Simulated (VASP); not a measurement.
# Al on the Si site in a supercell of Si, part 3 of 6

Wanted: what Al on the Si site costs in Si and how the lattice relaxes round it.

VASP 6.6.1, plane waves and PAW; the level of theory is named at each step.

So far. Step 2 (The host at zero pressure): The run ended after 2 ionic steps, 0.000 eV below its first step, once forces and stress met EDIFFG = -0.02.

### Step 4. The supercell without the defect

Level of this step: PBEsol; plane waves and PAW (Si) (VASP).

System of this step: Si. The cell holds 64 atoms: 64 Si. Its edges and angles: a = 10.877 Å, b = 10.877 Å, c = 10.877 Å, α = 90.0°, β = 90.0°, γ = 90.0°. It derives from Si.

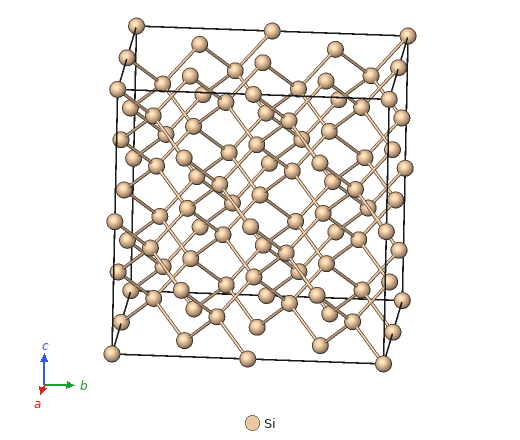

The cell of this step (silicon light orange). Bonds to atoms that aren't drawn are left out. Some periodic images of atoms are drawn too.

The same cell, mesh and cutoff without the defect give the energy to subtract and, in a gapped host, the band edges to count from, so that most errors cancel.

Input file INCAR:

```
SYSTEM = Si
PREC = Normal
ENCUT = 300
EDIFF = 1E-05
NELM = 120
ISMEAR = 0
SIGMA = 0.05
LREAL = Auto
ALGO = Fast
GGA = PS
LORBIT = 11
LWAVE = .FALSE.
LCHARG = .FALSE.
KPAR = 4
NCORE = 2
```

Input file POSCAR:

```
Si
1.0
   10.8774530944      0.0000000000      0.0000000000
    0.0000000000     10.8774530944      0.0000000000
    0.0000000000      0.0000000000     10.8774530944
Si
64
Direct
    0.5000000000      0.0000000000      0.0000000000
    0.7500000000      0.2500000000      0.0000000000
    0.7500000000      0.0000000000      0.2500000000
    0.0000000000      0.0000000000      0.0000000000
    0.2500000000      0.2500000000      0.0000000000
    0.5000000000      0.5000000000      0.0000000000
    0.7500000000      0.7500000000      0.0000000000
    0.2500000000      0.0000000000      0.2500000000
    0.5000000000      0.2500000000      0.2500000000
    0.7500000000      0.5000000000      0.2500000000
    0.5000000000      0.0000000000      0.5000000000
    0.7500000000      0.2500000000      0.5000000000
    0.7500000000      0.0000000000      0.7500000000
    0.0000000000      0.5000000000      0.0000000000
    0.2500000000      0.7500000000      0.0000000000
    0.0000000000      0.2500000000      0.2500000000
    0.2500000000      0.5000000000      0.2500000000
    0.5000000000      0.7500000000      0.2500000000
    0.0000000000      0.0000000000      0.5000000000
    0.2500000000      0.2500000000      0.5000000000
    0.5000000000      0.5000000000      0.5000000000
    0.7500000000      0.7500000000      0.5000000000
    0.2500000000      0.0000000000      0.7500000000
    0.5000000000      0.2500000000      0.7500000000
    0.7500000000      0.5000000000      0.7500000000
    0.0000000000      0.7500000000      0.2500000000
    0.0000000000      0.5000000000      0.5000000000
    0.2500000000      0.7500000000      0.5000000000
    0.0000000000      0.2500000000      0.7500000000
    0.2500000000      0.5000000000      0.7500000000
    0.5000000000      0.7500000000      0.7500000000
    0.0000000000      0.7500000000      0.7500000000
    0.6250000000      0.1250000000      0.1250000000
    0.8750000000      0.3750000000      0.1250000000
    0.8750000000      0.1250000000      0.3750000000
    0.1250000000      0.1250000000      0.1250000000
    0.3750000000      0.3750000000      0.1250000000
    0.6250000000      0.6250000000      0.1250000000
    0.8750000000      0.8750000000      0.1250000000
    0.3750000000      0.1250000000      0.3750000000
    0.6250000000      0.3750000000      0.3750000000
    0.8750000000      0.6250000000      0.3750000000
    0.6250000000      0.1250000000      0.6250000000
    0.8750000000      0.3750000000      0.6250000000
    0.8750000000      0.1250000000      0.8750000000
    0.1250000000      0.6250000000      0.1250000000
    0.3750000000      0.8750000000      0.1250000000
    0.1250000000      0.3750000000      0.3750000000
    0.3750000000      0.6250000000      0.3750000000
    0.6250000000      0.8750000000      0.3750000000
    0.1250000000      0.1250000000      0.6250000000
    0.3750000000      0.3750000000      0.6250000000
    0.6250000000      0.6250000000      0.6250000000
    0.8750000000      0.8750000000      0.6250000000
    0.3750000000      0.1250000000      0.8750000000
    0.6250000000      0.3750000000      0.8750000000
    0.8750000000      0.6250000000      0.8750000000
    0.1250000000      0.8750000000      0.3750000000
    0.1250000000      0.6250000000      0.6250000000
    0.3750000000      0.8750000000      0.6250000000
    0.1250000000      0.3750000000      0.8750000000
    0.3750000000      0.6250000000      0.8750000000
    0.6250000000      0.8750000000      0.8750000000
    0.1250000000      0.8750000000      0.8750000000
```

Input file KPOINTS:

```
Automatic mesh
0
Gamma
2 2 2
0 0 0
```

The projector-augmented-wave data sets are Si (PBE family, release 64).

The run is started by

```console
> mpirun -np 8 vasp_std
```

What it wrote:

```text
[banner, memory and clock lines left out]
running    8 mpi-ranks, on    1 nodes
 distrk:  each k-point on    2 cores,    4 groups
 distr:  one band on    2 cores,    1 groups

 POSCAR found type information on POSCAR Si
 POSCAR found :  1 types and      64 ions
 [... a notice as in an earlier step ...]

 LDA part: xc-table for (Slater+PW92), standard interpolation
 POSCAR, INCAR and KPOINTS ok, starting setup
 FFT: planning ... GRIDC
 FFT: planning ... GRID_SOFT
 FFT: planning ... GRID
 WAVECAR not read
 entering main loop
       N       E                     dE             d eps       ncg     rms          rms(c)
DAV:   1     0.443246111615E+03    0.44325E+03   -0.70298E+04  1288   0.846E+02
DAV:   2    -0.321126743749E+03   -0.76437E+03   -0.72386E+03  1548   0.155E+02
DAV:   3    -0.373346199567E+03   -0.52219E+02   -0.51411E+02  1560   0.371E+01
DAV:   4    -0.374588727296E+03   -0.12425E+01   -0.12344E+01  1528   0.686E+00
DAV:   5    -0.374631111880E+03   -0.42385E-01   -0.42306E-01  1528   0.113E+00    0.285E+01
RMM:   6    -0.369728649696E+03    0.49025E+01   -0.24184E+00  1307   0.243E+00    0.172E+01
RMM:   7    -0.367485745633E+03    0.22429E+01   -0.63306E+00  1393   0.393E+00    0.942E-01
RMM:   8    -0.367522091646E+03   -0.36346E-01   -0.55193E-01  1409   0.147E+00    0.497E-01
RMM:   9    -0.367540297829E+03   -0.18206E-01   -0.16047E-01  1482   0.705E-01    0.570E-01
RMM:  10    -0.367542563367E+03   -0.22655E-02   -0.27208E-02  1516   0.326E-01    0.534E-01
RMM:  11    -0.367539158057E+03    0.34053E-02   -0.15429E-02  1401   0.264E-01    0.233E+00
RMM:  12    -0.367541398222E+03   -0.22402E-02   -0.39782E-03  1412   0.145E-01    0.139E-01
RMM:  13    -0.367541507612E+03   -0.10939E-03   -0.82407E-04  1459   0.616E-02    0.311E-01
RMM:  14    -0.367541533592E+03   -0.25980E-04   -0.11974E-04  1420   0.240E-02    0.346E-01
RMM:  15    -0.367541561442E+03   -0.27850E-04   -0.36823E-05  1108   0.151E-02    0.759E-02
RMM:  16    -0.367541553617E+03    0.78250E-05   -0.11197E-05   868   0.678E-03
   1 F= -.36754155E+03 E0= -.36754155E+03  d E =-.247624E-11
```

Run time: 2.2 min. Hardware: 8 MPI ranks of AMD EPYC 7R43, shared host; peak memory 2.3 GiB.

OUTCAR, selected parts (step 4):

```text
  LATTYP: Found a simple cubic cell.
 ALAT       =    10.8774530944

 Found      4 irreducible k-points:

   k-points           NKPTS =      4   k-points in BZ     NKDIM =      4   number of bands    NBANDS=    161

   dimension x,y,z NGX =    48 NGY =   48 NGZ =   48
   dimension x,y,z NGXF=    96 NGYF=   96 NGZF=   96

   ENCUT  =  300.0 eV  22.05 Ry    4.70 a.u.  15.36 15.36 15.36*2*pi/ulx,y,z

   NELECT =     256.0000    total number of electrons

 E-fermi :   6.0221

 k-point     1 :       0.0000    0.0000    0.0000
  band No.  band energies     occupation
    ...
    124       4.5485      2.00000
    125       4.5485      2.00000
    126       5.7509      2.00000
    127       5.7509      2.00000
    128       5.7509      2.00000
    129       6.3484      0.00000
    130       6.3484      0.00000
    131       6.3484      0.00000
    132       6.3484      0.00000
    133       6.3484      0.00000
    ...

 k-point     2 :       0.5000    0.0000    0.0000
  band No.  band energies     occupation
    ...
    124       4.4802      2.00000
    125       4.9345      2.00000
    126       4.9345      2.00000
    127       4.9345      2.00000
    128       4.9345      2.00000
    129       6.2612      0.00000
    130       6.2612      0.00000
    131       7.1762      0.00000
    132       7.1762      0.00000
    133       7.6260      0.00000
    ...

  Total       -1.6752772     -1.6752772     -1.6752772      0.0000000      0.0000000      0.0000000
  in kB       -2.0855259     -2.0855259     -2.0855259      0.0000000      0.0000000      0.0000000
  external PRESSURE =      -2.0855259 kB  Pullay stress =       0.0000000 kB

  energy-cutoff  :      300.00
  volume of cell :     1287.01
      direct lattice vectors                 reciprocal lattice vectors
    10.877453094  0.000000000  0.000000000     0.091933285  0.000000000  0.000000000
     0.000000000 10.877453094  0.000000000     0.000000000  0.091933285  0.000000000
     0.000000000  0.000000000 10.877453094     0.000000000  0.000000000  0.091933285

 POSITION                                       TOTAL-FORCE (eV/Angst)
 -----------------------------------------------------------------------------------
      5.43873      0.00000      0.00000        -0.000000     -0.000000      0.000000
      8.15809      2.71936      0.00000        -0.000000      0.000000      0.000000
      8.15809      0.00000      2.71936        -0.000000     -0.000000     -0.000000
      0.00000      0.00000      0.00000         0.000000     -0.000000      0.000000
      2.71936      2.71936      0.00000         0.000000      0.000000     -0.000000
      5.43873      5.43873      0.00000        -0.000000      0.000000     -0.000000
      8.15809      8.15809      0.00000        -0.000000     -0.000000     -0.000000
      2.71936      0.00000      2.71936        -0.000000     -0.000000      0.000000
      5.43873      2.71936      2.71936        -0.000000      0.000000     -0.000000
      8.15809      5.43873      2.71936        -0.000000      0.000000     -0.000000
      5.43873      0.00000      5.43873         0.000000     -0.000000      0.000000
      8.15809      2.71936      5.43873         0.000000      0.000000      0.000000
      8.15809      0.00000      8.15809         0.000000     -0.000000      0.000000
      0.00000      5.43873      0.00000        -0.000000      0.000000     -0.000000
      2.71936      8.15809      0.00000        -0.000000     -0.000000     -0.000000
      0.00000      2.71936      2.71936        -0.000000     -0.000000     -0.000000
      2.71936      5.43873      2.71936        -0.000000      0.000000      0.000000
      5.43873      8.15809      2.71936        -0.000000      0.000000      0.000000
      0.00000      0.00000      5.43873         0.000000      0.000000     -0.000000
      2.71936      2.71936      5.43873        -0.000000      0.000000     -0.000000
      5.43873      5.43873      5.43873        -0.000000      0.000000     -0.000000
      8.15809      8.15809      5.43873         0.000000     -0.000000     -0.000000
      2.71936      0.00000      8.15809        -0.000000     -0.000000     -0.000000
      5.43873      2.71936      8.15809         0.000000     -0.000000      0.000000
      8.15809      5.43873      8.15809        -0.000000     -0.000000     -0.000000
      0.00000      8.15809      2.71936        -0.000000     -0.000000     -0.000000
      0.00000      5.43873      5.43873         0.000000      0.000000      0.000000
      2.71936      8.15809      5.43873        -0.000000      0.000000     -0.000000
      0.00000      2.71936      8.15809         0.000000     -0.000000      0.000000
      2.71936      5.43873      8.15809        -0.000000     -0.000000     -0.000000
      5.43873      8.15809      8.15809        -0.000000      0.000000     -0.000000
      0.00000      8.15809      8.15809        -0.000000     -0.000000     -0.000000
      6.79841      1.35968      1.35968         0.000000     -0.000000      0.000000
      9.51777      4.07904      1.35968         0.000000      0.000000      0.000000
      9.51777      1.35968      4.07904         0.000000      0.000000      0.000000
      1.35968      1.35968      1.35968        -0.000000     -0.000000      0.000000
      4.07904      4.07904      1.35968         0.000000     -0.000000      0.000000
      6.79841      6.79841      1.35968         0.000000      0.000000     -0.000000
[...]
-----------------------------------------------------------------------------------
    total drift:                               -0.000000     -0.000000     -0.000000

  FREE ENERGIE OF THE ION-ELECTRON SYSTEM (eV)
  ---------------------------------------------------
  free  energy   TOTEN  =      -367.5415536167 eV

  energy  without entropy=     -367.5415536167  energy(sigma->0) =     -367.54155362

 total charge
# of ion       s       p       d       tot
------------------------------------------
    1        0.752   0.939   0.000   1.692
    2        0.752   0.939   0.000   1.692
    3        0.752   0.939   0.000   1.692
    4        0.752   0.939   0.000   1.692
    5        0.752   0.939   0.000   1.692
    6        0.752   0.939   0.000   1.692
    7        0.752   0.939   0.000   1.692
    8        0.752   0.939   0.000   1.692
    9        0.752   0.939   0.000   1.692
   10        0.752   0.939   0.000   1.692
   11        0.752   0.939   0.000   1.692
   12        0.752   0.939   0.000   1.692
   13        0.752   0.939   0.000   1.692
   14        0.752   0.939   0.000   1.692
   15        0.752   0.939   0.000   1.692
   16        0.752   0.939   0.000   1.692
   17        0.752   0.939   0.000   1.692
   18        0.752   0.939   0.000   1.692
   19        0.752   0.939   0.000   1.692
   20        0.752   0.939   0.000   1.692
   21        0.752   0.939   0.000   1.692
   22        0.752   0.939   0.000   1.692
   23        0.752   0.939   0.000   1.692
   24        0.752   0.939   0.000   1.692
   25        0.752   0.939   0.000   1.692
   26        0.752   0.939   0.000   1.692
   27        0.752   0.939   0.000   1.692
   28        0.752   0.939   0.000   1.692
   29        0.752   0.939   0.000   1.692
   30        0.752   0.939   0.000   1.692
   31        0.752   0.939   0.000   1.692
   32        0.752   0.939   0.000   1.692
   33        0.752   0.939   0.000   1.692
   34        0.752   0.939   0.000   1.692
   35        0.752   0.939   0.000   1.692
   36        0.752   0.939   0.000   1.692
   37        0.752   0.939   0.000   1.692
[...]
--------------------------------------------------
tot         48.149  60.108   0.000 108.257

[... 2 parts as in an earlier step ...]

[... 5 further parts left out ...]
```

A gap read on the k-mesh alone can miss the band edges.

This step gave:

```yaml
electronic_cycles: 16
electrons: 256
free_energy_toten: -367.5416 eV
fermi_energy: 6.022 eV
gap_on_the_k_mesh: 0.5103 eV
```

No direct gap is given, since this cell folds other wave vectors onto the zone centre.

The perfect cell has a gap of 0.51 eV on this mesh, with its valence-band top at 5.751 eV, and charged states follow.

[end of part 3 of 6]

[Lines on the potential files, build, host, timing and source positions are cut from VASP's logs without a mark.]

[Logs are printed without paths, hosts, clocks, repeated set-up lines and the standing remarks that a program may print on its own settings, such as how far it seeks lower states.]

[Hosts, paths, dates, database ids (printed as entryN), source tags and the programs' standing remarks are cut or masked in the printed files.]

[Runs that stopped without an error message from VASP are left out.]

[In band tables of VASP the shares of atoms and orbitals are scaled to a sum of 1 inside the atoms' spheres.]
